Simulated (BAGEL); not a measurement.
# SiH2Cl2 (dichlorosilane (DCS)): RI-MP2/def2-SVP (density fitting with svp-jkfit, cc-pvdz-ri for correlation)

What is the energy difference between two shapes of SiH2Cl2 (dichlorosilane (DCS)) at RI-MP2/def2-SVP (density fitting with svp-jkfit, cc-pvdz-ri for correlation)? 

Program for the calculation: BAGEL 1.2.2.

4 further runs of the same task are left out: 1 that didn't finish, 3 set aside as unsound or not needed.

## Step 1: The molecule

The species is SiH2Cl2 (5 atoms), meant as a singlet with charge 0. SMILES: `Cl[SiH2]Cl`. The coordinates come from a PBE0-D4/def2-TZVP relaxation.

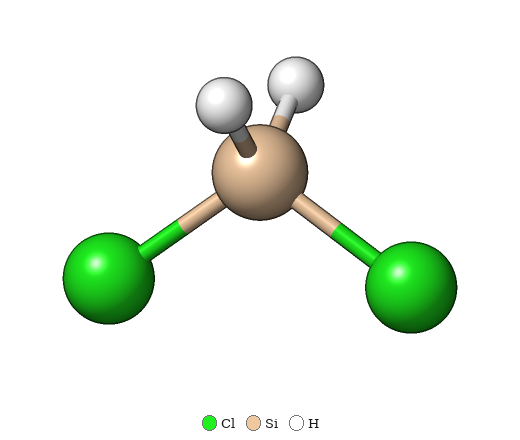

The structure, seen from a chosen angle (chlorine green, silicon light orange, hydrogen white).

## Step 2: A single-point energy at RI-MP2/def2-SVP (density fitting with svp-jkfit, cc-pvdz-ri for correlation)

Input file mp2.json:

```json
{ "bagel" : [

{
  "title" : "molecule",
  "basis" : "svp",
  "df_basis" : "svp-jkfit",
  "angstrom" : true,
  "geometry" : [
    { "atom" : "Cl", "xyz" : [      -1.036100,      -0.393400,       1.609300 ] },
    { "atom" : "Si", "xyz" : [       0.136800,      -0.071700,      -0.028900 ] },
    { "atom" : "Cl", "xyz" : [      -0.799200,       1.196800,      -1.324000 ] },
    { "atom" : "H", "xyz" : [       0.352000,      -1.362200,      -0.711200 ] },
    { "atom" : "H", "xyz" : [       1.396500,       0.556600,       0.413400 ] }
  ]
},

{ "title" : "hf" },

{ "title" : "mp2", "ncore" : 15, "aux_basis" : "cc-pvdz-ri" }

]}
```

Command:

```
$ BAGEL_NUM_THREADS=1 BAGEL mp2.json > mp2.out
```

Standard output:

```text
* using 1 threads per process

  ===============================================================
  ===============================================================

  *** Geometry ***

  { "atom" : "Cl", "xyz" : [     -1.957945,     -0.743418,      3.041136 ] },
  { "atom" : "Si", "xyz" : [      0.258515,     -0.135493,     -0.054613 ] },
  { "atom" : "Cl", "xyz" : [     -1.510269,      2.261624,     -2.501997 ] },
  { "atom" : "H", "xyz" : [      0.665184,     -2.574185,     -1.343973 ] },
  { "atom" : "H", "xyz" : [      2.639003,      1.051822,      0.781213 ] },

  Number of auxiliary basis functions:      420

  Since a DF basis is specified, we compute 2- and 3-index integrals:
    o Being stored without compression. Storage requirement is 0.014 GB

  Number of basis functions:       64
  Number of electrons      :       50

    * METHOD: MOLECULE                             0.14

  *** RHF ***

  === Nuclear Repulsion ===
   191.9634209879

      * DIIS with orbital gradients will be used.

  === RHF iteration (svp) ===
      0      -1208.75963730          0.01042928           0.05
      1      -1208.80447107          0.00435328           0.04
      2      -1208.81256426          0.00086453           0.04
      3      -1208.81297182          0.00009062           0.04
      4      -1208.81297794          0.00002608           0.04
      5      -1208.81297853          0.00000670           0.04
      6      -1208.81297857          0.00000148           0.04
      7      -1208.81297858          0.00000019           0.04
      8      -1208.81297858          0.00000005           0.04
      9      -1208.81297858          0.00000001           0.04
     10      -1208.81297858          0.00000000           0.04
    * SCF iteration converged.

    * Permanent dipole moment:
           (   -0.535634,     0.240399,     0.087218) a.u.

    * METHOD: HF                                   0.58

  *** RHF ***

  === Nuclear Repulsion ===
   191.9634209879

      * DIIS with orbital gradients will be used.

  === RHF iteration (svp) ===
      0      -1208.81297858          0.00000000           0.04
    * SCF iteration converged.

    * Permanent dipole moment:
           (   -0.535634,     0.240399,     0.087218) a.u.

  === DF-MP2 calculation ===

    * freezing 15 orbitals
  Number of auxiliary basis functions:      256

  Since a DF basis is specified, we compute 2- and 3-index integrals:
    o Being stored without compression. Storage requirement is 0.008 GB

  Number of basis functions:       64
  Number of electrons      :       50

    * 3-index integral transformation done
    * assembly done

      MP2 correlation energy:   -0.3618336015      0.06

      MP2 total energy:       -1209.1748121772

    * METHOD: MP2                                  0.15

  ===============================================================
```

Wall time 0.99 s (1 thread of Arm Neoverse V1, shared host).

## Step 3: The distorted shape, same level

Input file job.json:

```json
{ "bagel": [

{
  "title": "molecule",
  "basis": "svp",
  "df_basis": "svp-jkfit",
  "angstrom": true,
  "geometry": [
    { "atom": "Cl", "xyz": [   -1.038450,   -0.395891,    1.625365 ] },
    { "atom": "Si", "xyz": [    0.092254,   -0.072908,   -0.001427 ] },
    { "atom": "Cl", "xyz": [   -0.781178,    1.230653,   -1.350408 ] },
    { "atom": "H", "xyz": [    0.380276,   -1.322614,   -0.742714 ] },
    { "atom": "H", "xyz": [    1.419029,    0.542619,    0.439636 ] }
  ]
},
{ "title": "hf" },
{ "title": "mp2", "ncore": 15, "aux_basis": "cc-pvdz-ri" }

]}
```

Command:

```
$ BAGEL_NUM_THREADS=1 BAGEL job.json > job.out
```

Standard output:

```text
* using 1 threads per process

  ===============================================================
  ===============================================================

  *** Geometry ***

  { "atom" : "Cl", "xyz" : [     -1.962386,     -0.748126,      3.071495 ] },
  { "atom" : "Si", "xyz" : [      0.174335,     -0.137776,     -0.002697 ] },
  { "atom" : "Cl", "xyz" : [     -1.476212,      2.325597,     -2.551901 ] },
  { "atom" : "H", "xyz" : [      0.718617,     -2.499378,     -1.403526 ] },
  { "atom" : "H", "xyz" : [      2.681576,      1.025401,      0.830792 ] },

  Number of auxiliary basis functions:      420

  Since a DF basis is specified, we compute 2- and 3-index integrals:
    o Being stored without compression. Storage requirement is 0.014 GB

  Number of basis functions:       64
  Number of electrons      :       50

    * METHOD: MOLECULE                             0.14

  *** RHF ***

  === Nuclear Repulsion ===
   191.0646621828

      * DIIS with orbital gradients will be used.

  === RHF iteration (svp) ===
      0      -1208.75756204          0.01036820           0.04
      1      -1208.80149944          0.00437309           0.04
      2      -1208.80966581          0.00085293           0.04
      3      -1208.81007064          0.00008879           0.04
      4      -1208.81007658          0.00002537           0.04
      5      -1208.81007716          0.00000665           0.04
      6      -1208.81007720          0.00000149           0.04
      7      -1208.81007721          0.00000021           0.04
      8      -1208.81007721          0.00000006           0.04
      9      -1208.81007721          0.00000002           0.04
     10      -1208.81007721          0.00000000           0.04
    * SCF iteration converged.

    * Permanent dipole moment:
           (   -0.376920,     0.314418,    -0.063609) a.u.

    * METHOD: HF                                   0.56

  *** RHF ***

  === Nuclear Repulsion ===
   191.0646621828

      * DIIS with orbital gradients will be used.

  === RHF iteration (svp) ===
      0      -1208.81007721          0.00000000           0.04
    * SCF iteration converged.

    * Permanent dipole moment:
           (   -0.376919,     0.314418,    -0.063609) a.u.

  === DF-MP2 calculation ===

    * freezing 15 orbitals
  Number of auxiliary basis functions:      256

  Since a DF basis is specified, we compute 2- and 3-index integrals:
    o Being stored without compression. Storage requirement is 0.008 GB

  Number of basis functions:       64
  Number of electrons      :       50

    * 3-index integral transformation done
    * assembly done

      MP2 correlation energy:   -0.3623291895      0.05

      MP2 total energy:       -1209.1724063954

    * METHOD: MP2                                  0.14

  ===============================================================
```

Wall time 0.99 s (1 thread of Arm Neoverse V1, shared host).

## Step 4: Summary of results

At RI-MP2/def2-SVP (density fitting with svp-jkfit, cc-pvdz-ri for correlation), 15 core orbitals frozen:

```
                                                     quantity           value
                                    first shape: total energy  -1209.17481 Eh
    first shape: correlation energy (15 core orbitals frozen)      -361.8 mEh
                                distorted shape: total energy  -1209.17241 Eh
distorted shape: correlation energy (15 core orbitals frozen)      -362.3 mEh
                       energy change with the atoms displaced        0.065 eV
```

With the atoms displaced the energy rises by 0.07 eV (6.3 kJ/mol). The first shape isn't relaxed at this level, so the change isn't measured from a minimum.
